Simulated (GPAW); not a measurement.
# 2H-LaBr2 monolayer in an electric field, part 2 of 2

How does 2H-LaBr2 monolayer screen a perpendicular field?

GPAW 26.7.0; GPAW, PAW setups; layer in a repeated cell with vacuum, relaxation of atoms and in-plane cell (the session's first sound run).

So far, dipole along the normal (e·Å): step 2 (relaxation) 1.9e-5; step 3 (the slab's potential) 6.0e-4; step 4 (In a field) -0.0848; step 5 (field on) -0.0424.

## Step 8: In a field

Level of this step: GPAW, PAW setups; slab in vacuum (GPAW).

run.py

```python
import json
import numpy as np
from ase import Atoms
from gpaw import GPAW, PW
from gpaw.external import ConstantElectricField

slab = Atoms(
    ['Br', 'La', 'Br'],
    positions=[
        [-0.00000, 2.39625, 9.00000],
        [0.00000, -0.00000, 10.90262],
        [-0.00000, 2.39625, 12.80525]],
    cell=[[4.15043, -0.0, 0.0], [-2.07522, 3.59438, 0.0], [0.0, 0.0, 21.8052]],
    pbc=[True, True, False])

slab.calc = GPAW(mode=PW(400), xc='PBE', kpts={'size': (9, 9, 1), 'gamma': True},
                 occupations={'name': 'fermi-dirac', 'width': 0.05}, nbands='160%',
                 convergence={'density': 1e-05}, maxiter=200,
                 poissonsolver={'dipolelayer': 'xy'},
                 external=ConstantElectricField(0.1, [0, 0, 1]),
                 symmetry={'tolerance': 1e-3}, txt='slab.txt')
result = {}
energy = slab.get_potential_energy()
fermi = slab.calc.get_fermi_level()
v = slab.calc.get_electrostatic_potential().mean((0, 1)) - fermi
n = slab.calc.get_pseudo_density().mean((0, 1))
L = slab.cell[2, 2]
z = np.arange(len(v)) * L / len(v)
low, high = slab.positions[:, 2].min(), slab.positions[:, 2].max()
below, above = np.interp([low - 6.8, high + 6.8], z, v)
slopes = [np.interp(x, z, np.gradient(v, z)) for x in (low - 6.8, high + 6.8)]
eps = np.array([[slab.calc.get_eigenvalues(k, s) for k in range(len(slab.calc.get_ibz_k_points()))]
                for s in range(slab.calc.get_number_of_spins())]) - fermi
top, bottom = eps[eps < 0].max(), eps[eps > 0].min()
dipole = slab.get_dipole_moment()[2]
print(f'energy {energy:.4f} eV, Fermi level {fermi:.4f} eV, dipole {dipole:.5f} e A')
print(f'potential 6.8 A off the faces, from the Fermi level: lower {below:.4f} eV, upper {above:.4f} eV')
print(f'slope of the potential there: lower {slopes[0]:.5f}, upper {slopes[1]:.5f} eV/A')
print(f'nearest levels on the mesh: {top:.4f} and {bottom:.4f} eV')
print('magnetic moment', round(slab.get_magnetic_moment(), 3))
result.update(energy=energy, fermi=fermi, dipole=dipole, below=below, above=above, slopes=slopes, edges=[top, bottom],
              z=z.tolist(), v=v.tolist(), n=n.tolist(), positions=slab.positions.tolist(),
              forces=slab.get_forces(apply_constraint=False).tolist(), moments=slab.get_magnetic_moments().tolist())
json.dump(result, open('result.json', 'w'))
```

On the command line:

```console
OMP_NUM_THREADS=1 OPENBLAS_NUM_THREADS=1 python run.py
```

The program printed:

```text
energy -13.2032 eV, Fermi level -0.8491 eV, dipole 0.04241 e A
potential 6.8 A off the faces, from the Fermi level: lower 4.2449 eV, upper 3.7303 eV
slope of the potential there: lower 0.00007, upper 0.00005 eV/A
nearest levels on the mesh: -0.0148 and 0.0138 eV
magnetic moment 0.0
```

The job ended after 63 s (1 thread of AMD EPYC 7B13 (Zen 3), shared host; peak memory 0.38 GiB).

Table of electrostatic potential energy of an electron (without an applied field's), less the Fermi level, planar mean by z:

| z (Å) | electrostatic potential energy of an electron (without an applied field's), less the Fermi level, planar mean (eV) |
| --- | --- |
| 0 | 3.99 |
| 1 | 4.24 |
| 2 | 4.24 |
| 3 | 4.24 |
| 4 | 4.24 |
| 5 | 4.24 |
| 6 | 4.24 |
| 7 | 4.18 |
| 8 | 2.64 |
| 9 | -10.6 |
| 10 | -4.01 |
| 11 | -22.9 |
| 12 | -3.33 |
| 13 | -9.14 |
| 14 | 2.90 |
| 15 | 3.70 |
| 16 | 3.73 |
| 17 | 3.73 |
| 18 | 3.73 |
| 19 | 3.73 |
| 20 | 3.73 |
| 21 | 3.73 |

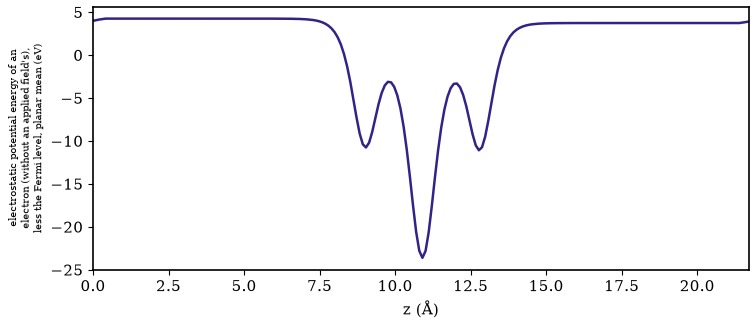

Electrostatic potential energy of an electron (without an applied field's), less the Fermi level, planar mean against z.

The dipole is now 0.0424 e Å, against 6.0e-4 in the run without a field.

## Step 9: In a field

Edit run.py of step 8 so:

```diff
@@ -19,3 +19,3 @@
                  poissonsolver={'dipolelayer': 'xy'},
-                 external=ConstantElectricField(0.1, [0, 0, 1]),
+                 external=ConstantElectricField(0.2, [0, 0, 1]),
                  symmetry={'tolerance': 1e-3}, txt='slab.txt')
```

The program printed:

```text
energy -13.2095 eV, Fermi level -0.8503 eV, dipole 0.08483 e A
potential 6.8 A off the faces, from the Fermi level: lower 4.5041 eV, upper 3.4746 eV
slope of the potential there: lower 0.00012, upper 0.00011 eV/A
nearest levels on the mesh: -0.0148 and 0.0138 eV
magnetic moment 0.0
```

The job ended after 68 s (1 thread; peak memory 0.38 GiB).

The electrostatic potential energy of an electron (without an applied field's), less the Fermi level, planar mean by z:

| z (Å) | electrostatic potential energy of an electron (without an applied field's), less the Fermi level, planar mean (eV) |
| --- | --- |
| 0 | 3.99 |
| 2 | 4.50 |
| 4 | 4.50 |
| 6 | 4.50 |
| 8 | 2.88 |
| 10 | -3.93 |
| 12 | -3.43 |
| 14 | 2.66 |
| 16 | 3.47 |
| 18 | 3.47 |
| 20 | 3.47 |

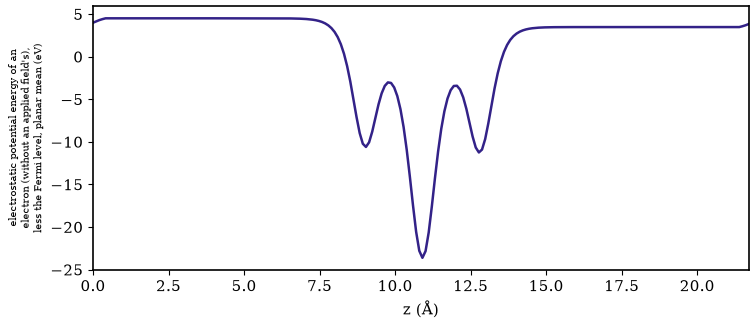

Electrostatic potential energy of an electron (without an applied field's), less the Fermi level, planar mean against z.

The dipole is now 0.0848 e Å, against 6.0e-4 in the run without a field.

## Step 10: In a field

Edit run.py of step 9 so:

```diff
@@ -19,3 +19,3 @@
                  poissonsolver={'dipolelayer': 'xy'},
-                 external=ConstantElectricField(0.2, [0, 0, 1]),
+                 external=ConstantElectricField(0.3, [0, 0, 1]),
                  symmetry={'tolerance': 1e-3}, txt='slab.txt')
```

The program printed:

```text
energy -13.2201 eV, Fermi level -0.8524 eV, dipole 0.12728 e A
potential 6.8 A off the faces, from the Fermi level: lower 4.7645 eV, upper 3.2199 eV
slope of the potential there: lower 0.00018, upper 0.00017 eV/A
nearest levels on the mesh: -0.0149 and 0.0139 eV
magnetic moment 0.0
```

It took 69 s on 1 thread; peak memory 0.38 GiB.

The dipole is now 0.127 e Å, against 6.0e-4 in the run without a field.

## Step 11: The series

The members are put on one axis.

This step: induced dipole against applied field (GPAW 26.7.0).

Table of dipole along the normal by field:

| field (V/Å) | dipole along the normal (e·Å) |
| --- | --- |
| -0.200 | -0.0848 |
| -0.100 | -0.0424 |
| -0.050 | -0.0212 |
| 0.000 | 6.0e-4 |
| 0.050 | 0.0212 |
| 0.100 | 0.0424 |
| 0.200 | 0.0848 |
| 0.300 | 0.127 |

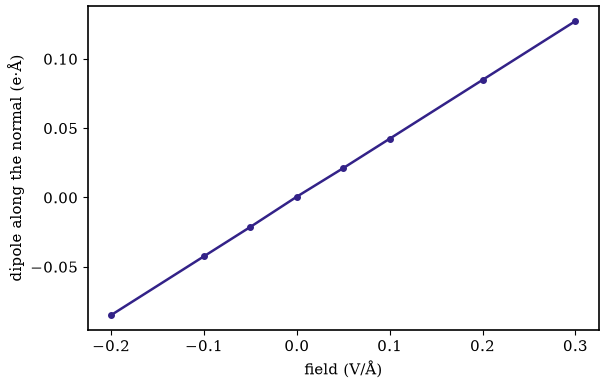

Dipole along the normal, plotted against field.

## Step 12: A changed run

One more run, with changed settings.

This step: GPAW, PAW setups; slab in vacuum (GPAW 26.7.0).

Edit run.py of step 10 so:

```diff
@@ -3,4 +3,3 @@
 from ase import Atoms
-from gpaw import GPAW, PW
-from gpaw.external import ConstantElectricField
+from gpaw import GPAW
 
@@ -15,7 +14,6 @@
 
-slab.calc = GPAW(mode=PW(400), xc='PBE', kpts={'size': (9, 9, 1), 'gamma': True},
+slab.calc = GPAW(mode='fd', h=0.4, xc='PBE', kpts={'size': (9, 9, 1), 'gamma': True},
                  occupations={'name': 'fermi-dirac', 'width': 0.05}, nbands='160%',
-                 convergence={'density': 1e-05}, maxiter=200,
+                 convergence={'density': 1e-05}, maxiter=50,
                  poissonsolver={'dipolelayer': 'xy'},
-                 external=ConstantElectricField(0.3, [0, 0, 1]),
                  symmetry={'tolerance': 1e-3}, txt='slab.txt')
```

The program printed:

```text
energy -8.1281 eV, Fermi level -4.4835 eV, dipole 0.00065 e A
potential 6.8 A off the faces, from the Fermi level: lower 4.4874 eV, upper 4.4795 eV
slope of the potential there: lower -0.00000, upper 0.00000 eV/A
nearest levels on the mesh: -0.0184 and 0.0226 eV
magnetic moment 0.0
```

Wall time 14 s (1 thread); peak memory 0.16 GiB.

The run finished. A setting was moved off its sound value on purpose, so it serves as a test and not as the result.

The fault put into the input: a grid far too coarse (mode = "fd" and h = 0.4).

Side by side:

| quantity | this run | sound run | difference |
| --- | --- | --- | --- |
| upper work function (eV) | 4.4795 | 3.9831 | 0.496 |
| lower work function (eV) | 4.4874 | 3.9911 | 0.496 |

The two runs differ clearly in the upper work function: 4.48 eV against 3.98 eV.

## Step 13: Outcome

```
work function, upper and lower face            : 3.983 and 3.991 eV
dipole along the normal                        : 6.0e-4 e Å
induced dipole per field                       : 0.424 e Å per V/Å
out-of-plane polarisability per area, α/(ε0 A) : 5.15 Å
```

The field induces 0.424 e Å per V/Å, a polarisable thickness α/(ε0 A) of 5.15 Å beside 3.81 Å between the outermost nuclei. A perfect conductor would give the distance between its two image planes; a dielectric of thickness t gives t(1 - 1/ε). The induced dipole is linear in the field over this range. The small printed dipole stands for a step of -7.2 meV from the lower to the upper face, and the probes find -7.9 meV; values this small are near the numerical noise of both. The cell holds an odd number of electrons, so without spin polarisation it must come out metallic and without a moment, whatever its true state. The layer's cell and atoms come from the relaxation; spin-orbit coupling and temperature are left out.

[Logs are printed without paths, hosts, clocks, repeated set-up lines and the standing remarks that a program may print on its own settings, such as how far it seeks lower states.]

[Hosts, paths, dates, database ids (printed as entryN), source tags and the programs' standing remarks are cut or masked in the printed files.]
